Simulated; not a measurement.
A series of calculations on ZnH₂Cl₂

## 1. Relaxation

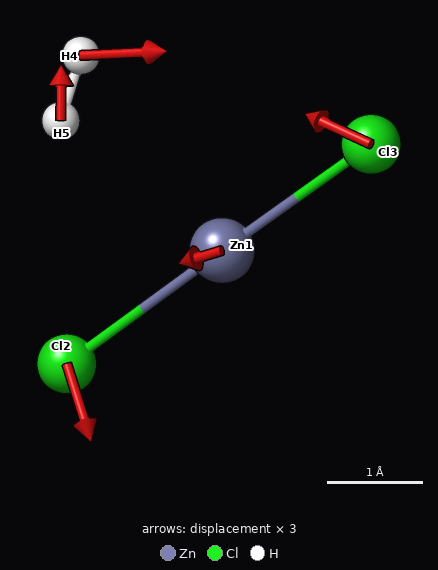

This is a relaxation of ZnH₂Cl₂. The starting structure is drawn; red arrows show the displacements, 3 times their true length. The two geometries are superimposed by the best rigid fit.

A ball-and-stick model, seen at a tilt.

The run was meant to prepare an end point of a later path (reaction) calculation, from a guessed geometry; whether the relaxed structure still is that end point isn't judged here.

Level of theory: RKS PBE0-D4/def2-SVP.

Input file:
```yaml
crystal:
  periodic: [false, false, false]
  atoms:
    - { symbol: Zn, position_ang: [0.309246, 0.0, 0.1142] }
    - { symbol: Cl, position_ang: [0.50066, 0.0, 2.305057] }
    - { symbol: Cl, position_ang: [0.15048, 0.0, -1.976932] }
    - { symbol: H, position_ang: [-2.378199, 0.0, 0.77591] }
    - { symbol: H, position_ang: [-1.867086, 0.0, 1.285164] }
basis:
  gaussian: { orbitals: def2-SVP }
hamiltonian:
  xc: pbe0
  dispersion: d4
relax:
  f_tol: 0.03
  max_steps: 50
```

Launched with:
```bash
dft run input.yaml --threads 1 --pin off --max-ram 2048MiB --backend cpu --events-out ev --progress --plain --runs-dir out
```

What happened in the run?

The largest move after the best rigid fit is that of H4, 0.36 Å. By element the largest moves are H 0.36 Å, Cl 0.30 Å, Zn 0.19 Å. Near-neighbour distances that change, for instance: Zn1–Cl2 2.199 → 2.105 Å, H4–H5 0.722 → 0.765 Å, Zn1–Cl3 2.097 → 2.105 Å. Bond angles that change, for instance: Cl2–Zn1–Cl3 179.3° → 174.7°. After 6 accepted moves (7 points after the start) the energy has fallen by 14.0 kJ/mol. The largest force component goes from 1.3 to 0.0059 eV/Å. The line search rejected the trial step at point 6 of the run, counted from 0. The forces were under the threshold at step 5 (counted from 0), but the run went on from there.

Limits of the set-up: the start holds two separate molecules, 2.5 Å apart at their closest, whose relative position is a soft coordinate.

## 2. Relaxation

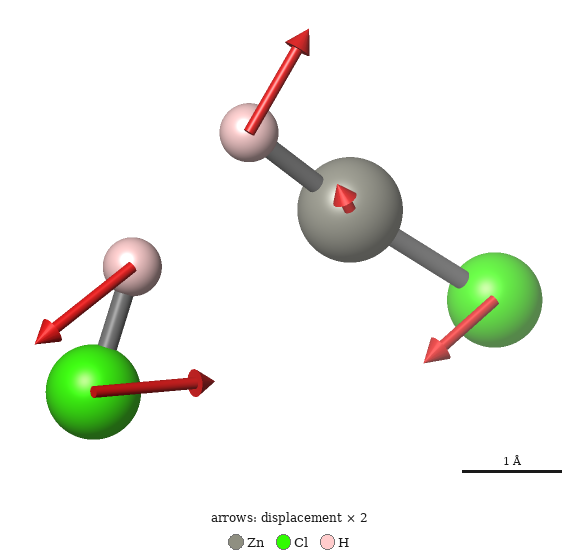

A relaxation of ZnH₂Cl₂. The starting structure is drawn; red arrows show the displacements, magnified 2 times. The two geometries are superimposed by the best rigid fit.

The picture is a ball-and-stick view, seen at a tilt.

The run was meant to prepare an end point of a later path (reaction) calculation, from a guessed geometry; whether the relaxed structure still is that end point isn't judged here.

All numbers below come from RKS PBE0-D4/def2-SVP. (no spin polarisation; force threshold 0.03 eV/Å; at most 50 steps)

Q: What happened in the run?

A: The atom that moves furthest after the best rigid fit is a Cl atom (0.74 Å). Largest moves by element: Cl 0.74 Å, H 0.67 Å, Zn 0.17 Å. Near-neighbour distances that change, for instance: Cl–Zn 3.438 → 2.838 Å, Cl–H 1.336 → 1.289 Å, H–Zn 1.561 → 1.536 Å, Cl–Zn 2.106 → 2.124 Å. Among the angles between lasting bonds that change: Cl–Zn–H 175.5° → 169.4°. Over 11 accepted moves (13 points after the start) the energy falls by 13.9 kJ/mol. Largest force component: 0.94 eV/Å at the start, 0.018 eV/Å at the end. The line search rejected the trial steps at points 7, 10 of the run, counted from 0. The forces were under the threshold at step 9 (counted from 0), but the run went on from there. Cost: 46 s on 1 thread of Arm Neoverse V1 (shared host), peak memory 0.16 GiB.

## 3. Path

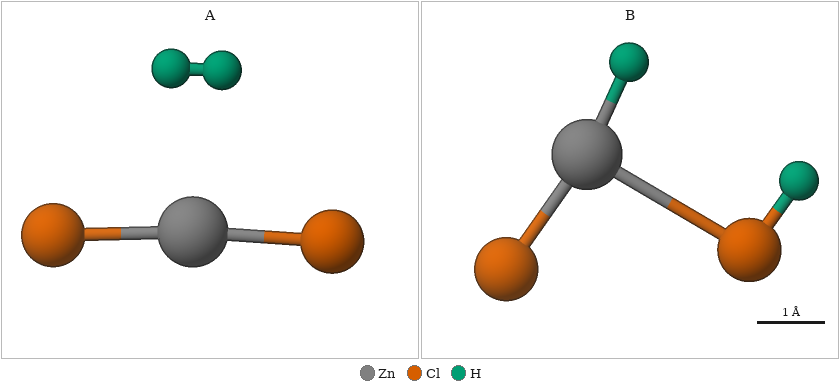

The two relaxed end points of a path for ZnH2Cl2, made up at the start of ZnCl2 and H2. A ball-and-stick model, seen face on.

The calculation used RKS PBE0-D4/def2-SVP.

Settings: 9 movable images; climbing image; force threshold 0.03 eV/Å; iteration limit 48.

Start:
```xyz
5

Zn    0.2651    0.0000    0.2931
Cl    0.8134    0.0000    2.3256
Cl   -0.0916    0.0000   -1.7815
H    -2.2236    0.0000    0.4610
H    -2.0483    0.0000    1.2052
```

End:
```xyz
5

Zn   -0.9807    0.0000   -0.5517
Cl    0.1895    0.0000    2.0339
Cl    0.8782    0.0000   -1.5785
H    -2.4388    0.0000   -0.0678
H    -0.9332    0.0000    2.6674
```

Predict the minimum-energy path and its barrier.

The energy climbs by 126.1 kJ/mol to image 5 and then falls by 40.5 kJ/mol, so the end point sits at +85.6 kJ/mol. Breaking: H4–H5 (0.76 → 1.13 at the top → 3.12 Å). Forming: Cl2–H5 (3.07 → 1.53 at the top → 1.29 Å), Zn1–H4 (2.49 → 1.67 at the top → 1.54 Å). The band is converged. At the top, the vibrational analysis gives one imaginary mode (865i cm⁻¹), as a transition state must have.

Energies of the converged images:

```
image  path (Å)  E (kJ/mol)
    0      0.00         0.0
    1      0.36         1.7
    2      0.72        10.8
    3      1.07        37.4
    4      1.43        88.9
    5      1.79       126.1
    6      2.14       107.0
    7      2.49        94.0
    8      2.84        89.5
    9      3.19        86.5
   10      3.54        85.6
```

The geometry at the top of the path:

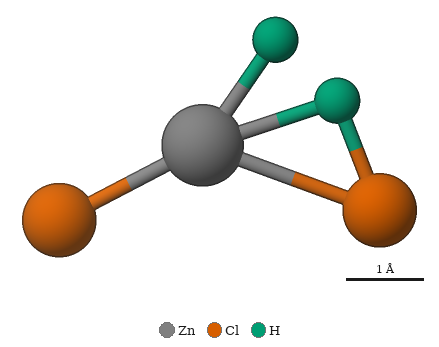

Limits of the set-up: the start holds two separate molecules, 2.5 Å apart at their closest, whose relative position is a soft coordinate.

The run took 4.6 min on 1 thread of Arm Neoverse V1 (shared host), peak memory 0.18 GiB.
